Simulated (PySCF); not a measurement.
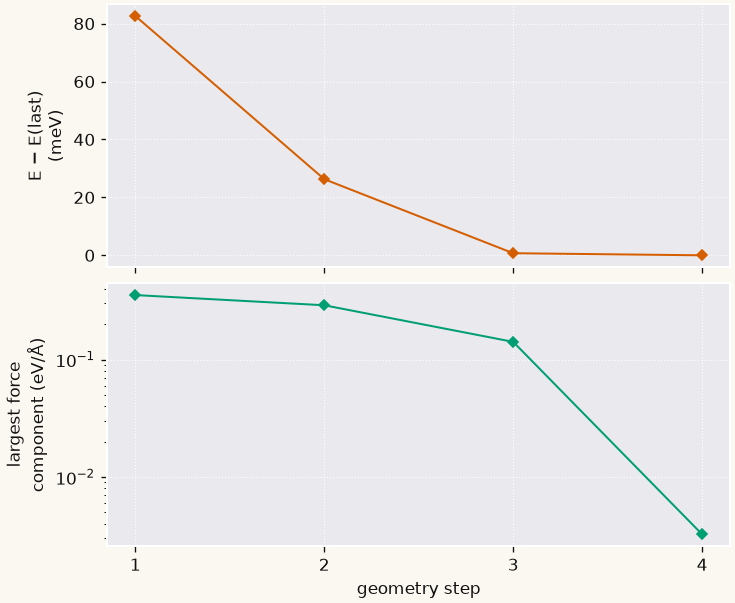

History of a geometry optimisation. The start has point group C2v, which is kept. A held symmetry can leave a saddle point.

- system: SnCl2 molecule
- method: PySCF 2.14.0, RKS-based PBE0, Sn def2-TZVP with ECP28, Cl def2-TZVP; non-relativistic Hamiltonian with scalar-relativistic core potentials; density fitting

> How did the optimisation end?

The optimisation met its thresholds at geometry 4, counting the start as the first. The energy fell by about 83 meV from the first step to the last. The largest force component goes from about 0.35 eV/Å at the start to 3 × 10⁻³ eV/Å at the end.

The PySCF run behind this (3 atoms in its input) took 4.8 s on 4 threads (processor not recorded).
